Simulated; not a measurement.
C$_{2}$H$_{2}$N$_{2}$: several calculations on one system

## 1. Relaxation

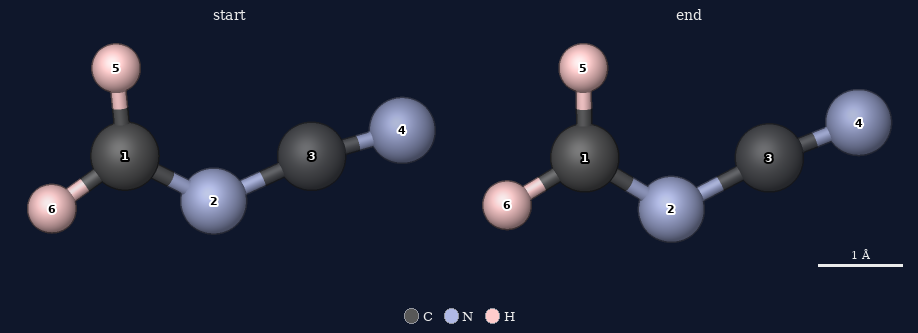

The structure of C₂H₂N₂ before (left) and after (right) a relaxation, at one scale.

Style: ball-and-stick. Shown at a tilt.

The run was meant to prepare an end point of a later path (torsion) calculation, from a guessed geometry; whether the relaxed structure still is that end point isn't judged here.

Level of theory: RKS B3LYP/def2-SVP.

The input:
```yaml
crystal:
  periodic: [false, false, false]
  atoms:
    - { symbol: C, position_ang: [-0.36548, 0.8798, -0.1886] }
    - { symbol: "N", position_ang: [-0.44808, -0.37465, -0.15952] }
    - { symbol: C, position_ang: [0.43707, -1.24758, 0.23481] }
    - { symbol: "N", position_ang: [1.09551, -2.14048, 0.54004] }
    - { symbol: H, position_ang: [0.50461, 1.45617, 0.12975] }
    - { symbol: H, position_ang: [-1.22363, 1.42674, -0.55647] }
basis:
  gaussian: { orbitals: def2-SVP }
hamiltonian:
  xc: b3lyp
relax:
  f_tol: 0.015
  max_steps: 40
```

Command:
```bash
dft run input.yaml --threads 1 --pin off --max-ram 2048MiB --backend cpu --events-out ev --progress --plain --runs-dir out
```

**Describe what moved and what it gained.**

The energy falls by 7.53 kJ/mol in 7 geometry steps. The largest force component goes from 1.5 to 0.014 eV/Å. The atom that moves furthest after the best rigid fit is N4 (0.10 Å). Largest moves by element: N 0.10 Å, H 0.10 Å, C 0.02 Å. Near-neighbour distances that change, for instance: N2–C3 1.304 → 1.337 Å, C1–N2 1.258 → 1.276 Å, C1–H6 1.082 → 1.098 Å, C3–N4 1.151 → 1.165 Å. Among the angles between lasting bonds that change: C1–N2–C3 129.1° → 122.1°, N2–C3–N4 171.1° → 173.7°.

## 2. Relaxation

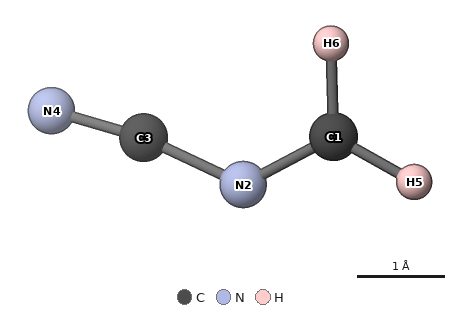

C2H2N2, before the relaxation. Style: ball-and-stick. Shown at a tilt.

The run was meant to prepare an end point of a later path (torsion) calculation, from a guessed geometry; whether the relaxed structure still is that end point isn't judged here.

All numbers below come from an electronic-structure code, RKS B3LYP/def2-SVP.

Input file:
```yaml
crystal:
  periodic: [false, false, false]
  atoms:
    - { symbol: C, position_ang: [-0.36548, 0.8798, -0.1886] }
    - { symbol: "N", position_ang: [-0.44808, -0.37465, -0.15952] }
    - { symbol: C, position_ang: [-1.44119, -1.14131, -0.51584] }
    - { symbol: "N", position_ang: [-2.21189, -1.95334, -0.78155] }
    - { symbol: H, position_ang: [0.50461, 1.45617, 0.12975] }
    - { symbol: H, position_ang: [-1.22363, 1.42674, -0.55647] }
basis:
  gaussian: { orbitals: def2-SVP }
hamiltonian:
  xc: b3lyp
relax:
  f_tol: 0.015
  max_steps: 40
```

Command:
```bash
dft run input.yaml --threads 1 --pin off --max-ram 2048MiB --backend cpu --events-out ev --progress --plain --runs-dir out
```

What does the optimiser find from here?

Answer. N2 moves most after the best rigid fit: 0.090 Å. By element the largest moves are N 0.090 Å, H 0.046 Å, C 0.038 Å. Among the contacts that change: N2–C3 1.304 → 1.337 Å, C1–H6 1.082 → 1.103 Å, C1–N2 1.258 → 1.276 Å, C3–N4 1.151 → 1.165 Å. Among the angles between lasting bonds that change: C1–N2–C3 129.1° → 122.0°, N2–C1–H5 124.9° → 118.3°, N2–C1–H6 117.4° → 123.8°. The energy falls by 0.135 eV in 7 accepted moves (8 points after the start). Largest force component: 1.9 eV/Å at the start, 0.0081 eV/Å at the end. The line search rejected the trial step at point 4 of the run, counted from 0. The run took 16 s on 1 thread of Intel(R) Xeon(R) Processor @ 2.70GHz (shared host), peak memory 0.13 GiB.

The structure at the end:

```xyz
6

C    -0.3958    0.8740   -0.2000
N    -0.3688   -0.3997   -0.1262
C    -1.4075   -1.1534   -0.5018
N    -2.2438   -1.9092   -0.7968
H     0.4911    1.4332    0.1248
H    -1.2607    1.4485   -0.5722
```

The end point in the same view:

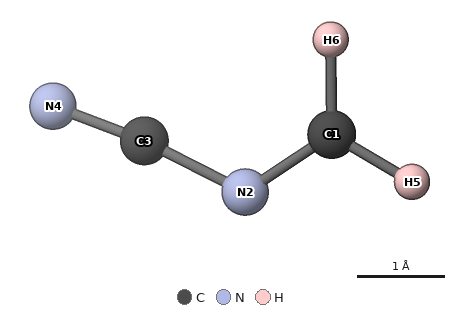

## 3. Path

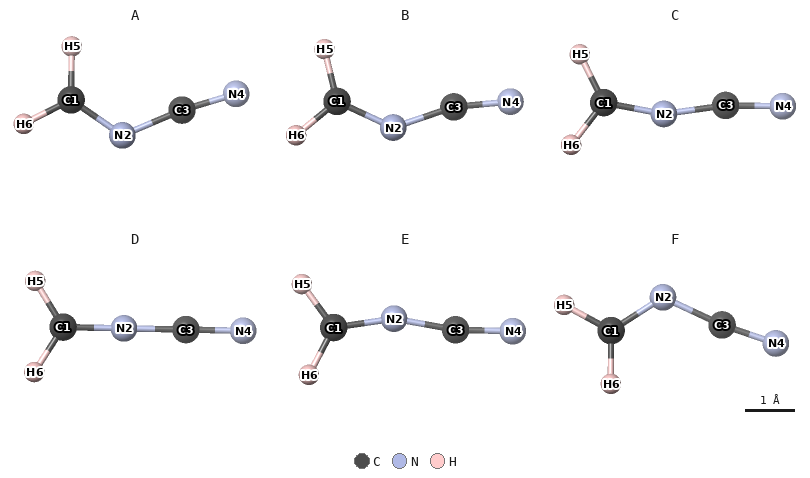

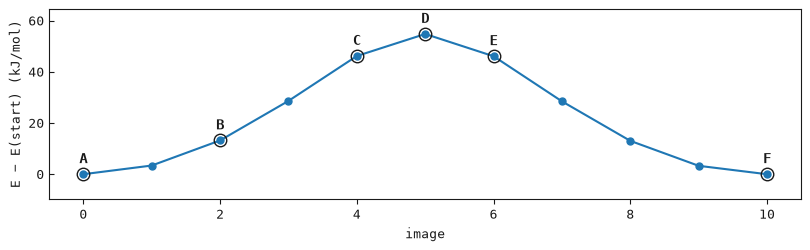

NEB run on C$_{2}$H$_{2}$N$_{2}$. Images are numbered from 0 (start) to 10 (end). Frames A to F are images 0, 2, 4, 5, 6, 10. The picture is a ball-and-stick view, seen at a tilt.

Level of theory: RKS B3LYP/def2-SVP.

Input
```yaml
crystal:
  periodic: [false, false, false]
  atoms:
    - { symbol: C, position_ang: [-0.379476, 0.860832, -0.192845] }
    - { symbol: "N", position_ang: [-0.538237, -0.405414, -0.196322] }
    - { symbol: C, position_ang: [0.415748, -1.242046, 0.224852] }
    - { symbol: "N", position_ang: [1.164992, -2.066539, 0.566452] }
    - { symbol: H, position_ang: [0.542357, 1.362778, 0.147563] }
    - { symbol: H, position_ang: [-1.205384, 1.490389, -0.54969] }
basis:
  gaussian: { orbitals: def2-SVP }
hamiltonian:
  xc: b3lyp
neb:
  order_check: false
  images: 9
  f_tol: 0.03
  max_iterations: 60
  initial_path: idpp
  final_atoms:
    - { symbol: C, position_ang: [-0.21835879, 0.92522514, -0.13301921] }
    - { symbol: "N", position_ang: [0.65294237, 0.07533511, 0.25046814] }
    - { symbol: C, position_ang: [0.4174493, -1.2407183, 0.22695279] }
    - { symbol: "N", position_ang: [0.32748192, -2.40217867, 0.25218693] }
    - { symbol: H, position_ang: [0.03913149, 1.99123742, -0.08810348] }
    - { symbol: H, position_ang: [-1.21864629, 0.6510993, -0.50847516] }
```

Launched with:
```bash
dft run input.yaml --threads 1 --pin off --max-ram 2048MiB --backend cpu --events-out ev --progress --plain --runs-dir out
```

Question: What happens along the path, and what is the barrier?

Answer: The motion is an in-plane inversion: the angle C1–N2–C3 opens from 122° to 180° on the way and closes on the other side (122° at the end). No bond forms or breaks between the ends. Among the angles between lasting bonds that change up to the highest image: C1–N2–C3 122.1° → 179.7°, N2–C3–N4 173.7° → 179.9°. The barrier is about 54.8 kJ/mol in both directions, with image 5 at the top; the ends have the same energy. The band is converged. At the top, the vibrational analysis gives one imaginary mode (348i cm⁻¹), as a transition state must have.

Cost: 2.6 min on 1 thread of Intel(R) Xeon(R) Processor @ 2.70GHz, on a shared host, peak memory 0.13 GiB.
